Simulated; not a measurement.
## Ligand exchange: SCl2O2 + C2H9FSi2 → SClO2F + C2H9ClSi2

Gas-phase species: SCl2O2 (sulfuryl chloride) `O=S(=O)(Cl)Cl`, singlet; C2H9FSi2 `C[SiH2][SiH](C)F`, singlet; SClO2F (sulfuryl chloride fluoride) `O=S(=O)(F)Cl`, singlet; C2H9ClSi2 `C[SiH2][SiH](C)Cl`, singlet. The partners trade Cl for F: S–Cl and Si–F bonds give way to S–F and Si–Cl.

Shapes, held fixed at every level: PBE0-D4/def2-TZVP. Flexible molecules stand in one conformer, not always the lowest. Programs: an electronic-structure code. Electronic energies: no zero-point or thermal term.

| level | kind | ΔE (kJ/mol) | less CCSD(T)/CBS estimate |
| --- | --- | --- | --- |
| HF/def2-TZVPP | Hartree–Fock | -9.3 | -17.5 |
| PBE-D4/def2-TZVPP | GGA | +11.3 | +3.1 |
| r2SCAN-D4/def2-TZVPP | meta-GGA | +6.9 | -1.3 |
| B3LYP-D4/def2-TZVPP | global hybrid | +13.2 | +5.0 |
| wB97M-V/def2-TZVPP | range-separated hybrid | -0.6 | -8.8 |
| MP2/def2-TZVPP | perturbation theory | +4.6 | -3.6 |
| CCSD(T)/CBS estimate | coupled cluster or CI | +8.2 | 0.0 |

The highest level, CCSD(T)/CBS estimate, gives ΔE = +8.2 kJ/mol; the levels span -9.3 to +13.2. They disagree on the sign: 5 of 7 are positive. The column of differences is taken from that level and isn't an error. No measured value is set beside it here. The CBS estimate extrapolates MP2 from def2-TZVPP and def2-QZVPP and adds CCSD(T) − MP2 in the triple-zeta set, cores frozen.

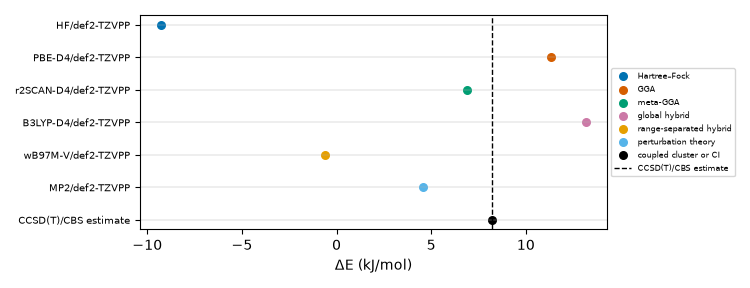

The values of the table, level by level.

Timing: 27 timed runs behind this (inputs of 5 to 14 atoms) took 1.4 s to 4.3 min of wall time each (median 3.6 s), on 2 to 4 threads of various AMD EPYC and Arm Neoverse processors (where recorded), plus one NVIDIA H100 GPU for 6 of the runs. Some hosts and some GPUs were shared, and the program was a development build.
